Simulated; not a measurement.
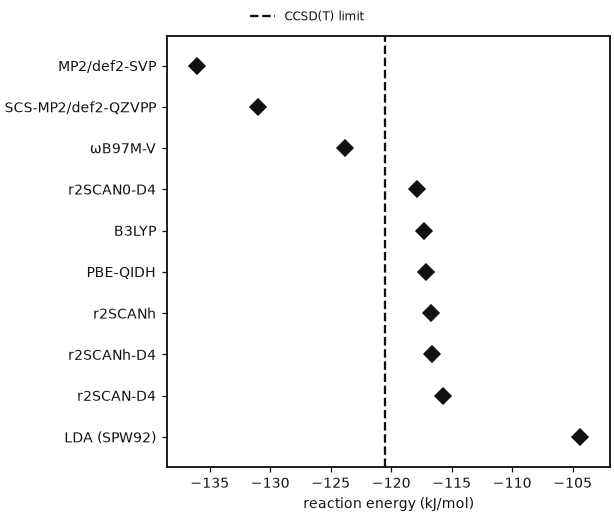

Electronic reaction energy of AlSiH₅O₂ (O[SiH](O)[AlH2]) + CH₄FN (NCF) → CH₅AlFN (FC[NH][AlH2]) + SiH₄O₂ (O[SiH2]O) (SMILES in brackets) at several levels (functionals in def2-TZVPP unless a basis is named), isolated molecules at PBE0-D4 triple-zeta geometries, minima by their frequencies, no zero-point or thermal terms. The line is frozen-core CCSD(T) at the basis limit (MP2 extrapolated from triple and quadruple zeta, plus CCSD(T) less MP2 in a smaller set). PBE-QIDH holds a correlation term that converges slowly with the basis, so part of the distance to the limit is basis error. No dispersion term is added to B3LYP, PBE-QIDH and r2SCANh. The distance of MP2/def2-SVP and SCS-MP2/def2-QZVPP to the limit includes basis error.

What do zero-point energy and temperature add?

Answer. Zero-point change −4.5 kJ/mol; at 298.15 K and 1 bar the CCSD(T) limit plus thermal terms gives an enthalpy of reaction of −127.3 and a free energy of −120.2 kJ/mol (harmonic PBE0-D4 modes, ideal gas).

Give the values.

Answer.
| level | kJ/mol | less CCSD(T) limit |
| --- | --- | --- |
| MP2/def2-SVP | −136.0 | −15.5 |
| SCS-MP2/def2-QZVPP | −131.0 | −10.5 |
| ωB97M-V | −123.8 | −3.3 |
| r2SCAN0-D4 | −117.9 | 2.7 |
| B3LYP | −117.3 | 3.3 |
| PBE-QIDH | −117.1 | 3.4 |
| r2SCANh | −116.7 | 3.8 |
| r2SCANh-D4 | −116.7 | 3.9 |
| r2SCAN-D4 | −115.7 | 4.8 |
| LDA (SPW92) | −104.4 | 16.1 |
| CCSD(T) limit | −120.5 | 0.0 |

Caveats: one conformer of each flexible molecule.
